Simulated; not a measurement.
**CH₂B₂BrLi: density, localisation and related maps**

Input

```
basis:
  gaussian:
    orbitals: def2-TZVPD
crystal:
  periodic: [false, false, false]
  atoms:
    - {symbol: C, position_ang: [-0.526263, 0.390917, 0.309902]}
    - {symbol: B, position_ang: [-0.794288, -0.686299, 1.089883]}
    - {symbol: B, position_ang: [-0.432117, 1.587586, -0.521182]}
    - {symbol: Br, position_ang: [1.146006, 2.365038, -1.324409]}
    - {symbol: Li, position_ang: [-2.401274, 1.011143, 0.213081]}
    - {symbol: H, position_ang: [-0.993789, -1.637486, 1.772169]}
    - {symbol: H, position_ang: [-1.449731, 2.254243, -0.798447]}
hamiltonian:
  xc: {name: PBE0}
output: {forces: true, orbitals: {seedname: orbitals}}
```

Command:

```sh
dft run input.yaml --threads 1 --pin off --max-ram 2610MiB --events-out events.jsonl --progress --plain --runs-dir runs
```

Geometry: r2SCAN-D4/def2-SVP.

All numbers below come from an electronic-structure code, isolated molecule in a Gaussian basis; Kohn-Sham density functional theory, functional PBE0.

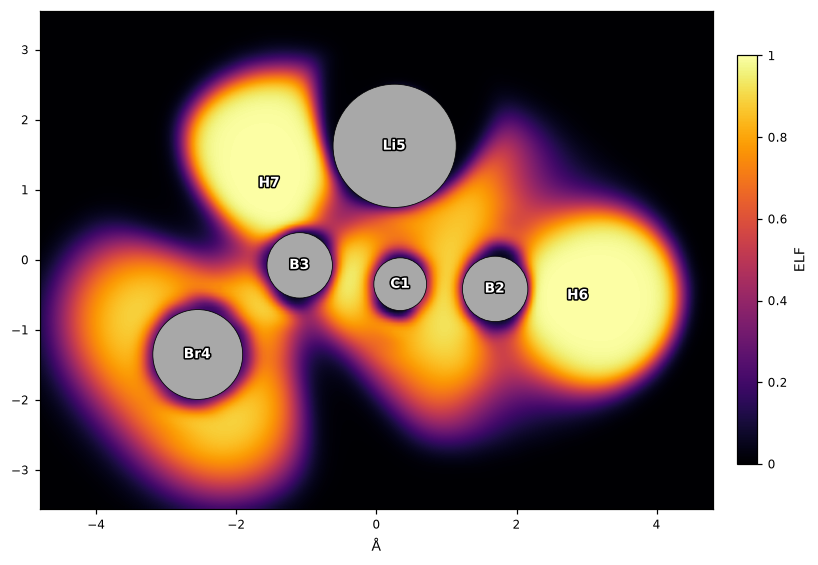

Figure 1. ELF on the molecular plane. Grey discs cover the atomic cores.

What does the map show?

Answer. Atoms in the plane: C, B, Br, Li and H. C–B (1.36 Å): the ELF peaks at about 0.90 between the atoms (localised, covalent bonding). B–Br (1.93 Å): the ELF peaks at about 0.90 between the atoms: a shared but strongly polarised pair. C–Li (1.98 Å): the ELF peaks at about 0.70 in the valence shell of C, 0.8 Å from its nucleus, and is about 0.60 at the midpoint. Li–B (2.18 Å): the ELF is about 0.35 at the midpoint. B–H (1.19 Å): the ELF climbs to about 1 towards the hydrogen, as it does in any bond to H: a covalent bond by its length. The ELF also peaks beside Br4, away from the bonds: lone-pair regions.

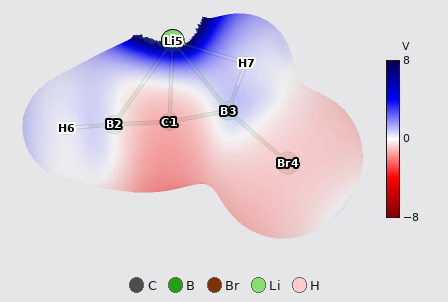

Figure 2. The electrostatic potential painted on the density surface at 0.004 e/bohr³, seen across its widest extent; red is negative and blue positive.

Where is the surface potential most negative and most positive?

Answer. The most negative region (about −1.8 V) lies over C1, the most positive (about +7.0 V) over Li5. Br4 shows a σ-hole: about +0.2 V at the tip opposite its bond, against about −0.8 V on its flanks.

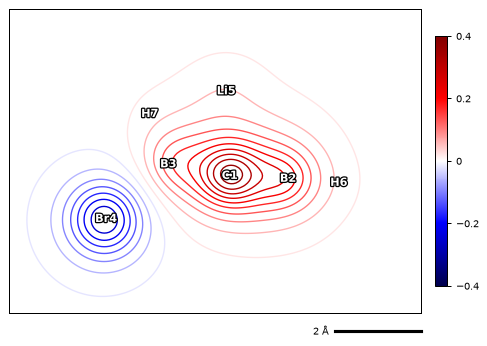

Figure 3. The HOMO−1 on a plane 0.8 Å above the molecular plane (values in Å⁻³ᐟ²; the overall sign is arbitrary).

What is the character of this orbital?

Answer. It lies mainly on C1 (about 40 %), B2 (about 20 %), Br4 (about 20 %) and B3 (about 10 %); it changes sign across the molecular plane (π type); π-bonding across C1–B2; π-antibonding (a node) across B3–Br4. Its energy is −6.81 eV.

The run behind this (7 atoms in its input) took 7.5 s of wall time on one thread of Intel Xeon 6975P-C (Granite Rapids). The host was shared, so the time is rough. The program was a development build.
